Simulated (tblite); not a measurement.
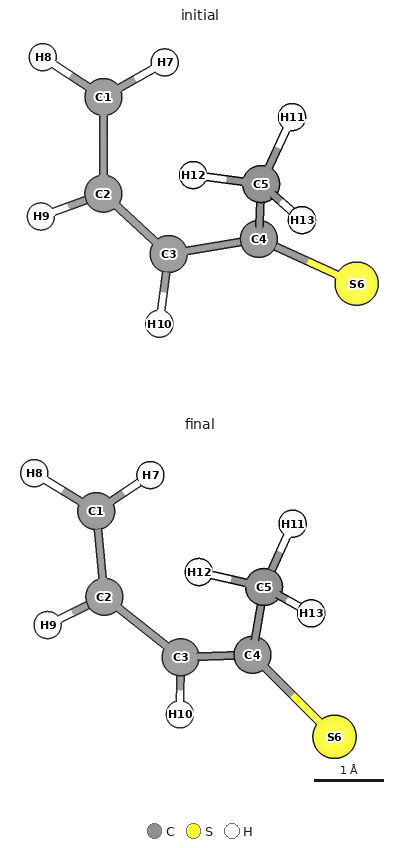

The structure of C5H7S (multiplicity 2) before (top) and after (bottom) a relaxation, at one scale.

The picture is a ball-and-stick view, seen at a tilt.

All numbers below come from tblite 0.8.0, GFN2-xTB geometry optimisation, gas phase. 

**Describe what moved and what it gained.**

The energy falls by 18.2 kcal/mol in 93 geometry steps. The largest move after the best rigid fit is that of S6, 0.90 Å. Largest moves by element: S 0.90 Å, H 0.60 Å, C 0.23 Å. Some distances before and after: C3–C4 1.498 → 1.370 Å, C2–C3 1.320 → 1.429 Å, C1–C2 1.447 → 1.341 Å, C4–C5 1.530 → 1.493 Å. Bond angles that change, for instance: C3–C4–C5 118.5° → 125.2°, C3–C2–H9 118.4° → 113.8°, C1–C2–H9 113.1° → 117.6°. Among other motions, groups turn about C3–C4 by about 40°, C4–C5 by about 25°. The run took 0.4 s on 1 thread of Arm Neoverse V2 (shared host).
